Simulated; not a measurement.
System: Cl2Ge···CH4.

```xyz
8

Ge   -1.0267    0.1552   -1.8772
C     1.0199   -0.2878    0.7869
H     0.1182   -0.8818    0.9396
Cl   -2.6333   -0.9095   -0.8469
Cl   -1.4590    2.1983   -1.2331
H     1.5300   -0.6076   -0.1232
H     0.7612    0.7694    0.7201
H     1.6897   -0.4360    1.6338
```

The product side of a reaction path; geometry: PBE0-D4/def2-TZVP; a saddle point, not a minimum.

Computed with RKS PBE0-D4/def2-TZVPP.

What will maps of the electron density and electron localisation function show?

Ge–Cl (2.19 Å): the density is about 0.73 e/Å³ at the midpoint; the ELF peaks at about 0.85 in the valence shell of Cl, 0.9 Å from its nucleus, and is about 0.65 at the midpoint.

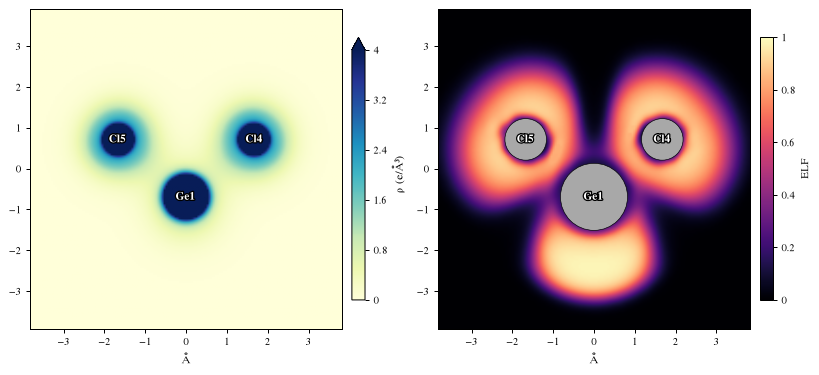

Computed electron density and electron localisation function on the plane of atoms Cl4, Ge1 and Cl5, in this order. Grey discs cover the atomic cores in the ELF map. 

A run of the PBE0-D4/def2-TZVPP calculation behind this (8 atoms in its input) took 3.2 s on 4 threads of Arm Neoverse V1. The command was `dft run in.yaml --threads 4 --pin off --events-out ev --progress --plain --max-ram 9574MiB`. The host was shared, and the program was a development build.
